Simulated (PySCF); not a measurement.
**C6H9ClOSi2: density, localisation and related maps**

The calculation's input:

```
{"job": {"kind": "nmr", "xc": "PBE0", "basis": "pcSseg-1"}, "charge": 0, "multiplicity": 1}
C      1.672424    -2.056582     0.314642
C      2.277948    -1.016901     0.866306
Si     2.239603     0.739231     0.172027
Cl     1.997812     1.979805     1.773248
Si     0.573496     1.049701    -1.410076
C     -1.068304     0.740218    -0.558906
C     -2.375754     1.028064    -0.846950
C     -3.149434     0.538433     0.227736
C     -2.260558    -0.014097     1.099832
O     -1.011500     0.101742     0.638406
H      1.714716    -3.047329     0.741402
H      1.099445    -1.963568    -0.594665
H      2.831231    -1.175293     1.785772
H      3.588887     1.038450    -0.332970
H      0.700344     0.106912    -2.533139
H      0.499951     2.386958    -2.013248
H     -2.732047     1.529123    -1.723782
H     -4.213324     0.589721     0.339500
H     -2.394740    -0.497844     2.047400
```

Run with:

```sh
OMP_NUM_THREADS=1 python probes_run.py task.json out
```

Geometry: GFN2-xTB.

These are results of PBE0/pcSseg-1, SCF density, gas phase, non-relativistic (PySCF 2.14.0), not measurements.

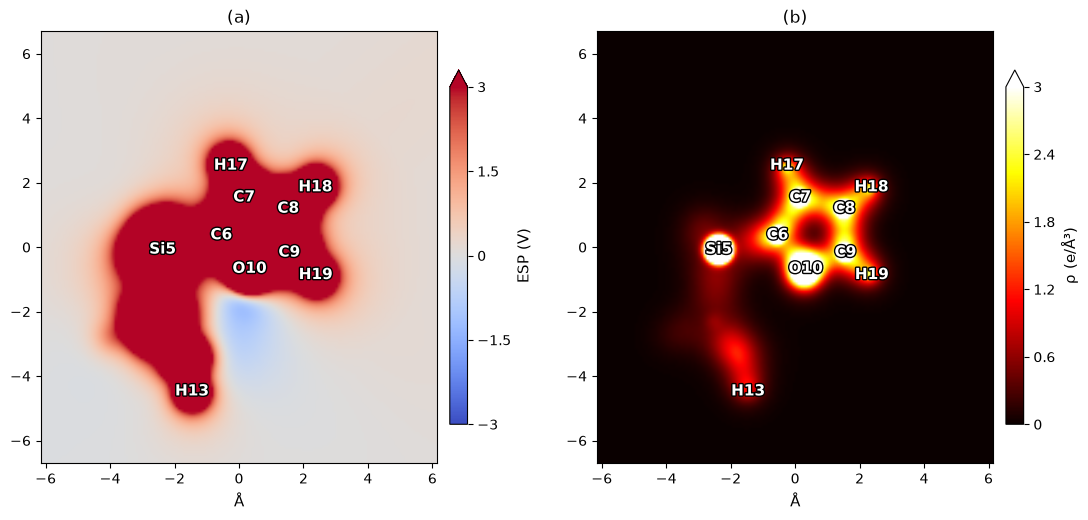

Figure 1. (a) molecular electrostatic potential; (b) total electron density on the plane of atoms C8, C7 and H17.

Q: Interpret the plot.

A:
- Atoms in the plane: Si, C, O and H.
- C–O (1.34 Å): ρ is about 2.4 e/Å³ halfway.
- C–Si (1.88 Å): the density is about 0.94 e/Å³ at the midpoint.
- C–H (1.07 Å): ρ at the midpoint is about 2 e/Å³.
- C–C (1.37 Å): ρ at the midpoint is about 2.2 e/Å³.
- In this plane, outside the dense part of the molecule, the potential is most negative (−1.2 V) near O10.

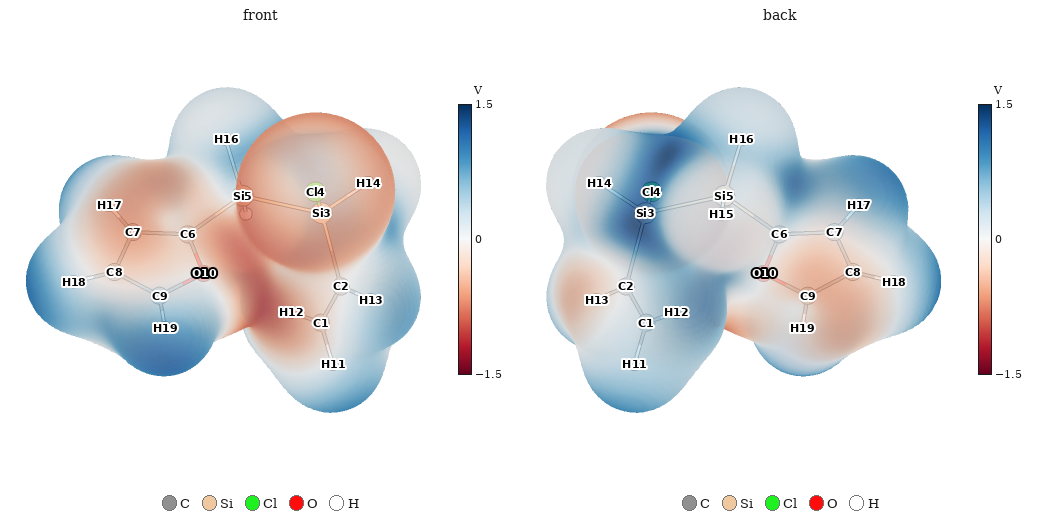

Figure 2. The electrostatic potential painted on the density surface at 0.002 e/bohr³, seen from the front and from behind; red is negative and blue positive.

Q: Where is the surface potential most negative and most positive?

A: The most negative region (about −0.9 V) lies over C1, C2 and O10, the most positive (about +1.3 V) over Si3 and Si5.

Time and hardware: the PBE0/pcSseg-1 NMR shielding run behind this (19 atoms in its input) took 2.1 min of wall time on one thread of Arm Neoverse N1, with a peak memory of 1.1 GiB. The host was shared, so the time is rough.
